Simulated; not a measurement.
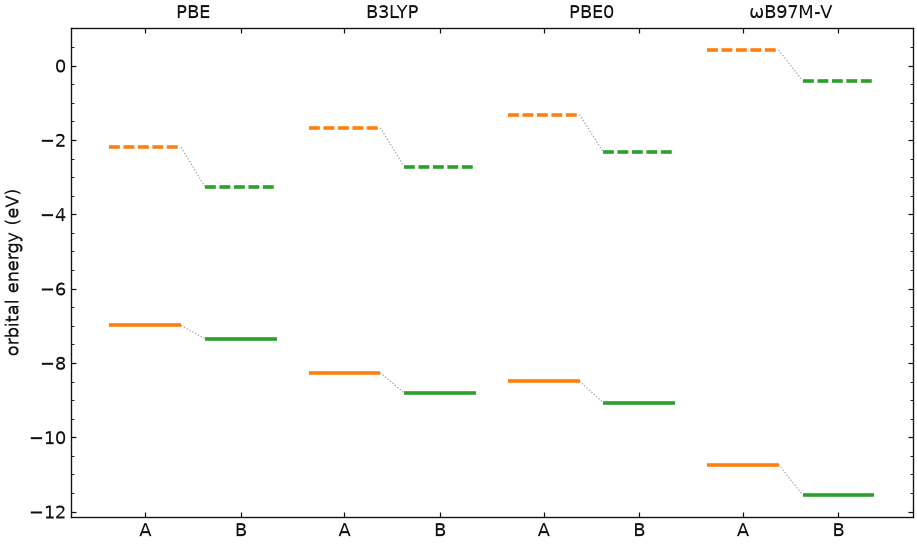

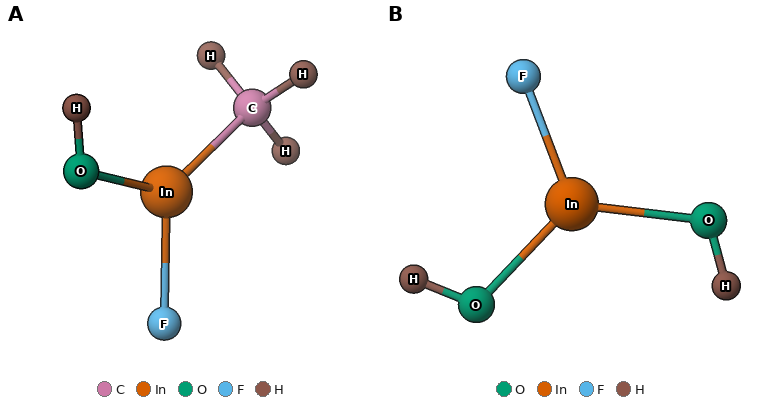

One change: A, CH₄FInO (SMILES [CH3][In]([OH])[F]), becomes B, InH₂O₂F (SMILES [OH][In]([OH])[F]). CH₃ on In is replaced by OH. HOMO (solid) and LUMO (dashed) computed in def2-TZVPP at PBE0-D4/def2-TZVP geometries, both minima by their frequencies, gas phase. Empty levels above zero depend strongly on the basis.

### What does the change do to HOMO and LUMO?

PBE: the HOMO falls by 0.36 eV, the LUMO falls by 1.06 eV, and the separation goes from 4.79 to 4.09 eV. B3LYP: the HOMO falls by 0.55 eV, the LUMO falls by 1.04 eV, and the separation goes from 6.59 to 6.09 eV. PBE0: the HOMO falls by 0.58 eV, the LUMO falls by 1.02 eV, and the separation goes from 7.18 to 6.73 eV. ωB97M-V: the HOMO falls by 0.81 eV, the LUMO falls by 0.82 eV, and the separation goes from 11.16 to 11.15 eV.

### Do the functionals agree on the effect?

They agree on the direction for both levels; the HOMO shift lies between −0.81 and −0.36 eV and the LUMO shift between −1.06 and −0.82 eV, while the separations themselves differ by up to 7.1 eV between functionals.

Note: core potentials past krypton; spin-orbit coupling is left out, and with In it can shift these values.
